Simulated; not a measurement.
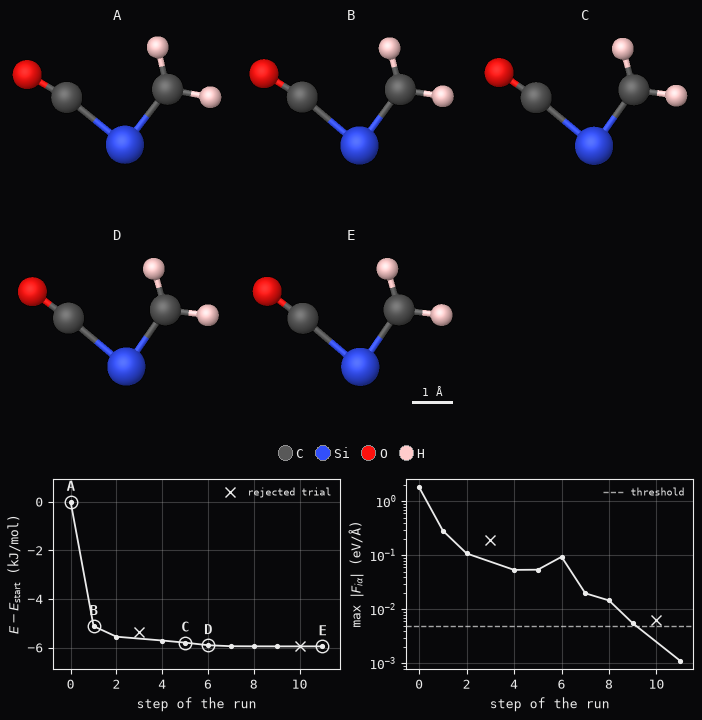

Frames of a relaxation of C$_{2}$H$_{2}$OSi, marked on the history of the run. The picture is a ball-and-stick view, seen face on.



Level of theory: RKS PBE0-D4/def2-TZVP. Settings: force threshold 0.005 eV/Å; at most 200 steps.

Describe the path.

The largest move after the best rigid fit is that of the O atom, 0.17 Å. Largest moves by element: O 0.17 Å, H 0.12 Å, C 0.06 Å, Si 0.06 Å. Among the contacts that change: C–O 1.157 → 1.133 Å, C–Si 1.789 → 1.766 Å, C–H 1.103 → 1.085 Å, C–Si 1.898 → 1.902 Å. Among the angles between lasting bonds that change: Si–C–O 170.9° → 176.8°, C–Si–C 88.3° → 83.8°. After 9 accepted moves (11 points after the start) the energy has fallen by 5.95 kJ/mol. The largest force component goes from 1.8 to 0.0011 eV/Å. The line search rejected the trial steps at points 3, 10 of the run, counted from 0. From step 0 to 1: the O atom moves most (0.07 Å), energy −5.12 kJ/mol. From step 1 to 5: the O atom moves most (0.04 Å), energy −0.68 kJ/mol. From step 5 to 6: the O atom moves most (0.04 Å), energy −0.11 kJ/mol. From step 6 to 11: the O atom moves most (0.02 Å), energy −0.05 kJ/mol.

| step | E − E(0), kJ/mol | largest force component, eV/Å | note |
| --- | --- | --- | --- |
| 0 | 0.00 | 1.8179 |  |
| 1 | -5.12 | 0.2864 |  |
| 2 | -5.55 | 0.1087 |  |
| 3 | -5.34 | 0.1899 | rejected |
| 4 | -5.71 | 0.0539 |  |
| 5 | -5.79 | 0.0544 |  |
| 6 | -5.90 | 0.0943 |  |
| 7 | -5.94 | 0.0199 |  |
| 8 | -5.95 | 0.0146 |  |
| 9 | -5.95 | 0.0056 |  |
| 10 | -5.95 | 0.0064 | rejected |
| 11 | -5.95 | 0.0011 |  |

The PBE0-D4/def2-TZVP run behind this (6 atoms in its input) took 21 s (wall time) on 2 threads of Intel Xeon 6975P-C. The command was `dft run in.yaml --threads 2 --pin off --events-out ev --progress --plain --max-ram 4352MiB`. The host was shared with other jobs. The program was a development build.
